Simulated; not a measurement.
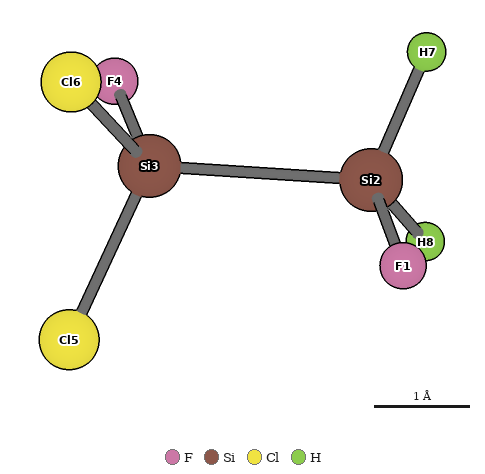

Figure 1. The structure (ball-and-stick view, seen at a tilt; atoms are numbered from 1 in the order of the input). Bond lengths as drawn: Cl–Si 2.03 Å, F–Si 1.59 to 1.60 Å, H–Si 1.48 Å and Si–Si 2.34 Å.

## Two runs on Si2H2Cl2F2

System: Si2H2Cl2F2, SMILES F[SiH2][Si](F)(Cl)Cl.
Method of the first run: RKS PBE0-D4/def2-TZVPP.

The geometry comes from this level: PBE0-D4/def2-TZVP. Text and figures count atoms from 1; the logs count them from 0 in places.

## The input, the first run
```yaml
crystal:
  periodic: [false, false, false]
  atoms:
    - {symbol: F, position_ang: [-2.041468, -0.760840, -0.583232]}
    - {symbol: Si, position_ang: [-0.786076, -0.858240, 0.403325]}
    - {symbol: Si, position_ang: [0.800402, 0.723966, -0.287096]}
    - {symbol: F, position_ang: [2.062603, 0.651244, 0.675972]}
    - {symbol: Cl, position_ang: [1.449663, 0.355473, -2.179278]}
    - {symbol: Cl, position_ang: [0.061073, 2.616421, -0.188660]}
    - {symbol: H, position_ang: [-1.237908, -0.560524, 1.783934]}
    - {symbol: H, position_ang: [-0.215889, -2.224501, 0.319135]}
basis:
  gaussian: {orbitals: def2-TZVPP}
hamiltonian: {xc: pbe0, dispersion: d4}
output: {orbitals: {seedname: orbitals}}
```

Launched with:
```bash
dft run in.yaml --threads 4 --pin off --events-out ev --progress --plain --max-ram 10444MiB
```

Hardware: 4 threads of AMD EPYC, 23 GiB of memory available, shared host.

## Output (the first run)
```
Functional definition: PBE0
  parameter a = 0.25
  parameter kappa = 0.804
  parameter beta = 0.06672455060314922
  exchange = (1 - a)*pbe_x(kappa = kappa, mu = beta*pi^2/3) + a*exact_x
  correlation = pbe_c(beta = beta)
1662 factors; their error is unknown
mean field evaluation 1: about -46254.1954 eV, gradient 4.4e1 eV
mean field evaluation 2: about -46250.5293 eV, gradient 6.9e1 eV
mean field evaluation 4: about -46256.8435 eV, gradient 1.1e0 eV
mean field evaluation 8: about -46256.8452 eV, gradient 2.6e-2 eV
mean field evaluation 16: about -46256.9616 eV, gradient 2.0e-5 eV
mean field -46256.96162349 eV, -1699.9119855687 hartree, gradient 2.0e-5 eV, S^2 0.000000; 0 other end points of the search recorded, 0 dependent functions left out
reference -46256.96165543 eV, -1699.9119867424 hartree; 41, 41 occupied and 217, 217 virtual orbitals, 1662 factors
Total energy: -46257.20174244 eV, -1699.9208097771 hartree
```

The input of the second run differs as follows (lines with − go, lines with + come):
```diff
-  gaussian: {orbitals: def2-TZVPP}
+  gaussian: {orbitals: def2-SVP}
```

How does the second run compare with the first run?

The total energy of the second run is 496.2 kcal/mol higher, which measures the change of settings and not a stability. The HOMO goes from −8.79 to −8.71 eV. The LUMO goes from −1.37 to −1.09 eV. The basis functions go from 258 to 110.

## Output (the second run)
```
Functional definition: PBE0
  parameter a = 0.25
  parameter kappa = 0.804
  parameter beta = 0.06672455060314922
  exchange = (1 - a)*pbe_x(kappa = kappa, mu = beta*pi^2/3) + a*exact_x
  correlation = pbe_c(beta = beta)
1007 factors; integrals over basis functions are off by at most 1.0e-3 eV
mean field evaluation 1: about -46232.9362 eV, gradient 3.9e1 eV
mean field evaluation 2: about -46229.6740 eV, gradient 6.1e1 eV
mean field evaluation 4: about -46235.3974 eV, gradient 9.2e-1 eV
mean field evaluation 8: about -46235.4425 eV, gradient 8.4e-2 eV
mean field evaluation 16: about -46235.4425 eV, gradient 3.8e-5 eV
mean field -46235.44253997 eV, -1699.1211738354 hartree, gradient 3.8e-5 eV, S^2 0.000000; 0 other end points of the search recorded, 0 dependent functions left out
reference -46235.44256480 eV, -1699.1211747478 hartree; 41, 41 occupied and 69, 69 virtual orbitals, 1007 factors
Total energy: -46235.68265180 eV, -1699.1299977825 hartree
```

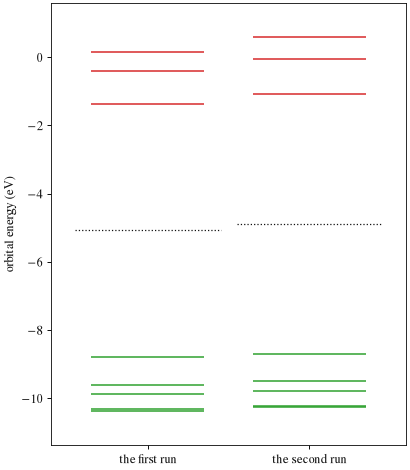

Figure 2. The five highest filled and three lowest empty orbital energies of the two runs; the dotted lines part filled from empty levels. The HOMO–LUMO gap is 7.42 eV in the first run and 7.62 eV in the second run.

## The two runs side by side

```csv
quantity,the first run,the second run
outcome,converged,converged
total energy (hartree),−1699.920810,−1699.129998
HOMO (eV),−8.79,−8.71
LUMO (eV),−1.37,−1.09
basis functions,258,110
wall time (shared host),3.6 s,1.1 s
```
